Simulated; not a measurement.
## Electronic structure of GeH2O···H2 in real space

```yaml
atoms:
  - { symbol: Ge, position_ang: [-0.0695, 0.0535, 1.0678] }
  - { symbol: H, position_ang: [0.1093, 1.4382, -1.1599] }
  - { symbol: O, position_ang: [-0.0787, -1.4998, 0.1712] }
  - { symbol: H, position_ang: [0.8115, 1.5264, -0.9029] }
  - { symbol: H, position_ang: [-1.4887, 0.4916, 0.4752] }
  - { symbol: H, position_ang: [0.7160, -2.0099, 0.3486] }
```

The product side of a reaction path; geometry: PBE0-D4/def2-TZVP.

Level of theory: RKS PBE0-D4/def2-TZVPP.

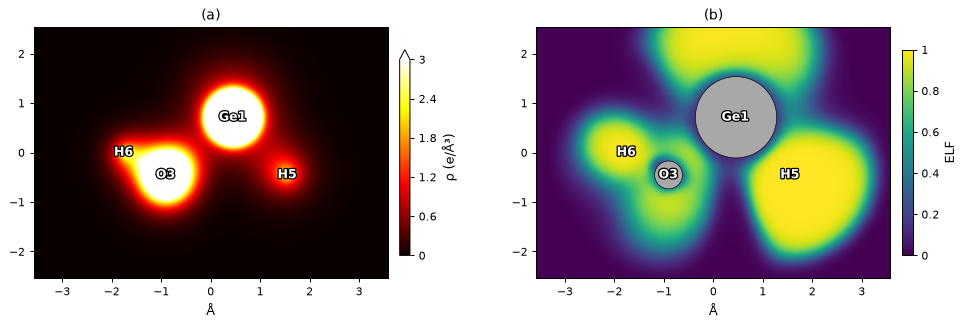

Figure 1. (a) electron density; (b) electron localisation function on the plane of atoms Ge1, O3 and H6. Grey discs cover the atomic cores in the ELF map.

Read the bonding off the picture.

Answer.
- The plane passes through Ge, O and H nuclei.
- Ge–O (1.79 Å): ρ is about 0.95 e/Å³ halfway; the ELF peaks at about 0.85 in the valence shell of O, 0.6 Å from its nucleus, and is about 0.30 at the midpoint.
- O–H (0.96 Å): ρ is about 3.8 e/Å³ halfway; the ELF climbs to about 1 towards the hydrogen, as it does in any bond to H: a covalent bond by its length.
- Ge–H (1.60 Å): the density is about 0.94 e/Å³ at the midpoint; the ELF climbs to about 1 towards the hydrogen.
- The ELF also peaks beside O3, away from the bonds: lone-pair regions.

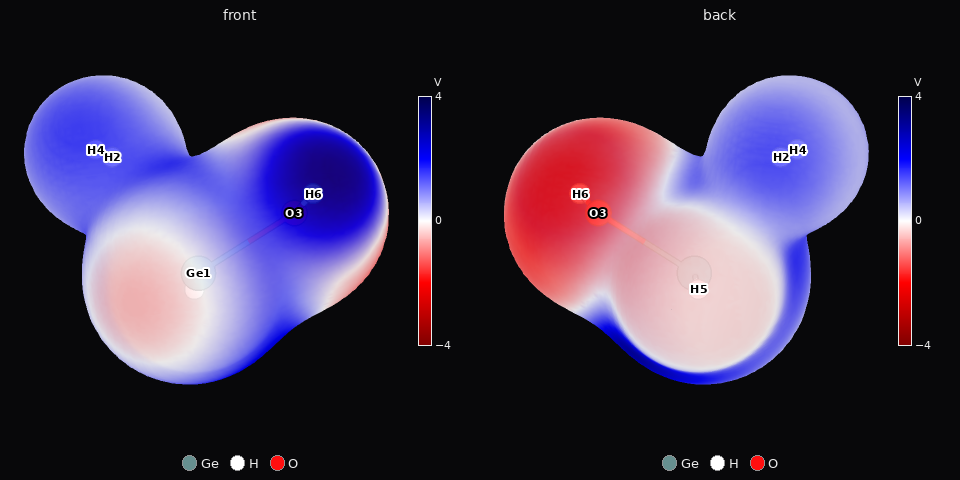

Figure 2. The electrostatic potential painted on the density surface at 0.004 e/bohr³, seen from the front and from behind; the colour scale runs from red (negative) to blue (positive).

Describe the electrostatic potential map.

Answer. The most negative region (about −1.8 V, or −42 kcal/mol for a unit charge) lies over O3, the most positive (about +3.1 V, or +71 kcal/mol for a unit charge) over H6. O3 is a likely acceptor of a hydrogen bond.

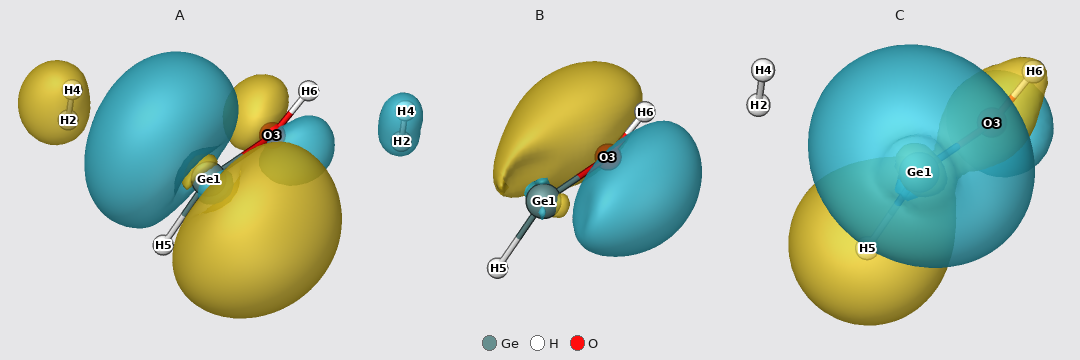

Figure 3. Three frontier orbitals at ±0.1 Å⁻³ᐟ² (yellow and cyan are the two phases), in no order.

Which picture is the HOMO−1, the HOMO and the LUMO?

Answer. B is the HOMO−1 (−9.42 eV). It lies mainly on O3 (about 80 %) and Ge1 (about 15 %); largely a lone pair of O3. C is the HOMO (−6.67 eV). It lies mainly on Ge1 (about 65 %), H5 (about 20 %) and O3 (about 15 %). A is the LUMO (−1.84 eV). By Hirshfeld shares it lies mainly on Ge1 (about 80 %) and O3 (about 10 %).

What is the HOMO–LUMO gap?

Answer. 4.83 eV between the orbital energies.

The PBE0-D4/def2-TZVPP run behind this (6 atoms in its input) took 1.2 s of wall time on 2 threads of Arm Neoverse V2. Command: `dft run in.yaml --threads 2 --pin off --events-out ev --progress --plain --max-ram 4352MiB`. The host was shared with other jobs. The program was a development build.
